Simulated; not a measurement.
# HF/cc-pVDZ run of C2H6O (ethanol)

Aim: the electronic atomisation energy of C2H6O (ethanol) at HF/cc-pVDZ, from 4 runs. 

The calculation is run with an electronic-structure code.

### Step 1. The molecule

C2H6O: 9 atoms, total charge 0, spin state singlet. SMILES: `CCO`. The shape is that of a PBE0-D4/def2-TZVP optimisation.

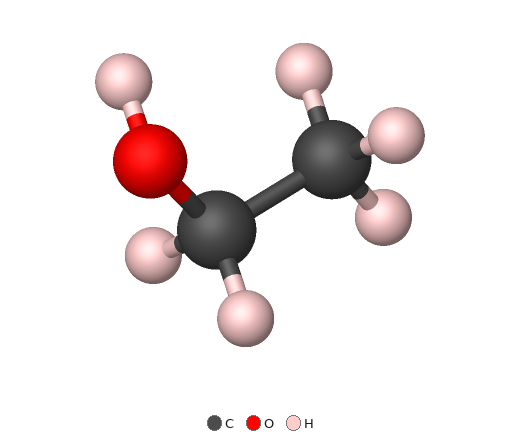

The structure, seen from a chosen angle (carbon dark grey, oxygen red, hydrogen pink).

### Step 2. A single-point energy at HF/cc-pVDZ

File input.yaml:

```yaml
crystal:
  periodic: [false, false, false]
  atoms:
    - {symbol: C, position_ang: [-0.536400, 0.571600, -0.468400]}
    - {symbol: C, position_ang: [0.307400, -0.600000, -0.015300]}
    - {symbol: O, position_ang: [1.205500, -0.261400, 1.021600]}
    - {symbol: H, position_ang: [-1.182000, 0.285400, -1.302900]}
    - {symbol: H, position_ang: [0.097600, 1.400900, -0.789000]}
    - {symbol: H, position_ang: [-1.181600, 0.928100, 0.340800]}
    - {symbol: H, position_ang: [0.932300, -0.956600, -0.837500]}
    - {symbol: H, position_ang: [-0.337800, -1.437600, 0.285600]}
    - {symbol: H, position_ang: [0.695000, 0.069600, 1.765000]}
basis:
  gaussian: {orbitals: cc-pVDZ}
output: {orbitals: {seedname: orbitals}}
hamiltonian: {xc: hf}
accuracy: high
```

On the command line:

```sh
$ dft run input.yaml --threads 1 --pin off --max-ram 3480MiB --events-out events.jsonl --progress --plain --runs-dir runs
```

Output:

```text
Warning: RAYON_NUM_THREADS=1 ignored (pool sized by the plan → 1); use --threads N
Functional definition: HF
  name "HF"
  exchange = exact_x
  correlation = 0
1742 factors; integrals over basis functions are off by at most 3.5e-9 eV
mean field evaluation 1: about -4190.8722 eV, gradient 3.1e1 eV
mean field evaluation 2: about -4190.8735 eV, gradient 3.1e1 eV
mean field evaluation 4: about -4193.0384 eV, gradient 3.1e0 eV
mean field evaluation 8: about -4193.0662 eV, gradient 8.0e-5 eV
mean field -4193.06618217 eV, -154.0923400325 hartree, gradient 6.6e-8 eV, S^2 0.000000; 0 other end points of the search recorded, 0 dependent functions left out
reference -4193.06618217 eV, -154.0923400325 hartree; 13, 13 occupied and 59, 59 virtual orbitals, 1742 factors
Total energy: -4193.06618217 eV, -154.0923400325 hartree
```

It took 1.4 s on 1 thread of Arm Neoverse V1, shared host; peak memory 0.16 GiB.

### Step 3. The C atom at the same level

File input.yaml:

```yaml
crystal:
  periodic: [false, false, false]
  atoms:
    - symbol: C
      position_ang: [0.000000, 0.000000, 0.000000]
basis:
  gaussian: {orbitals: cc-pVDZ}
accuracy: high
hamiltonian: {xc: hf}
magnetization: {spin_polarized: true, initial_magnetization: 2}
```

On the command line:

```sh
$ dft run input.yaml --threads 1 --pin off --max-ram 3480MiB --events-out events.jsonl --progress --plain --runs-dir runs
```

Output:

```text
Warning: RAYON_NUM_THREADS=1 ignored (pool sized by the plan → 1); use --threads N
[... 4 set-up lines as earlier in the session ...]
96 factors; integrals over basis functions are off by at most 1.3e-9 eV
mean field evaluation 1: about -1025.2062 eV, gradient 5.9e0 eV
mean field evaluation 2: about -1025.2078 eV, gradient 5.9e0 eV
mean field evaluation 4: about -1025.5029 eV, gradient 2.3e-1 eV
mean field evaluation 8: about -1025.5031 eV, gradient 1.1e-3 eV
mean field evaluation 16: about -1025.5026 eV, gradient 1.8e-1 eV
mean field -1025.50311696 eV, -37.6865444373 hartree, gradient 3.1e-8 eV, S^2 2.006315; 0 other end points of the search recorded, 0 dependent functions left out
reference -1025.50311696 eV, -37.6865444373 hartree; 4, 2 occupied and 10, 12 virtual orbitals, 96 factors
Total energy: -1025.50311696 eV, -37.6865444373 hartree
```

Run time: 0.06 s. Hardware: 1 thread of Arm Neoverse V1, shared host.

### Step 4. The H atom

File input.yaml:

```yaml
crystal:
  periodic: [false, false, false]
  atoms:
    - symbol: H
      position_ang: [0.000000, 0.000000, 0.000000]
basis:
  gaussian:
    orbitals: cc-pVDZ
hamiltonian:
  xc: hf
magnetization:
  spin_polarized: true
  initial_magnetization: 1
accuracy: high
```

Run the same way, it converges to -0.49928 Eh (log not shown).

### Step 5. The O atom at the same level

File job.yaml:

```yaml
crystal:
  periodic: [false, false, false]
  atoms:
    - symbol: O
      position_ang: [0.000000, 0.000000, 0.000000]
basis:
  gaussian:
    orbitals: cc-pVDZ
magnetization:
  spin_polarized: true
  initial_magnetization: 2
hamiltonian:
  xc: hf
accuracy: high
```

On the command line:

```sh
$ dft run job.yaml --threads 1 --pin off --max-ram 3480MiB --events-out events.jsonl --progress --plain --runs-dir runs
```

Output:

```text
Warning: RAYON_NUM_THREADS=1 ignored (pool sized by the plan → 1); use --threads N
[... 4 set-up lines as earlier in the session ...]
96 factors; integrals over basis functions are off by at most 1.3e-9 eV
mean field evaluation 1: about -2034.9853 eV, gradient 7.1e0 eV
mean field evaluation 2: about -2034.9858 eV, gradient 7.1e0 eV
mean field evaluation 4: about -2035.1955 eV, gradient 6.2e-1 eV
mean field evaluation 8: about -2035.1985 eV, gradient 5.1e-4 eV
mean field evaluation 16: about -2035.1984 eV, gradient 4.1e-2 eV
mean field evaluation 32: about -2035.1985 eV, gradient 4.7e-3 eV
mean field -2035.19851879 eV, -74.7921660583 hartree, gradient 5.7e-9 eV, S^2 2.004367; 0 other end points of the search recorded, 0 dependent functions left out
reference -2035.19851879 eV, -74.7921660583 hartree; 5, 3 occupied and 9, 11 virtual orbitals, 96 factors
Total energy: -2035.19851879 eV, -74.7921660583 hartree
```

Run time: 0.06 s. Hardware: 1 thread of Arm Neoverse V1, shared host.

### Step 6. Summary of results

Level: HF/cc-pVDZ.

```
                     quantity          value
       molecule: total energy  -154.09234 Eh
        molecule: HOMO energy      -11.86 eV
        molecule: LUMO energy        4.88 eV
      molecule: HOMO–LUMO gap       16.74 eV
         C atom: total energy   -37.68654 Eh
                 C atom: ⟨S²⟩          2.006
         H atom: total energy    -0.49928 Eh
                 H atom: ⟨S²⟩          0.750
         O atom: total energy   -74.79217 Eh
                 O atom: ⟨S²⟩          2.004
electronic atomisation energy      25.345 eV
```

What this shows: Taking the molecule apart into free atoms costs 25.35 eV (584 kcal/mol), before zero-point energy and without spin-orbit coupling. Hartree–Fock lacks the correlation of the bonding pairs, which as a rule makes this value much too low; in minimal bases other errors can mask that.
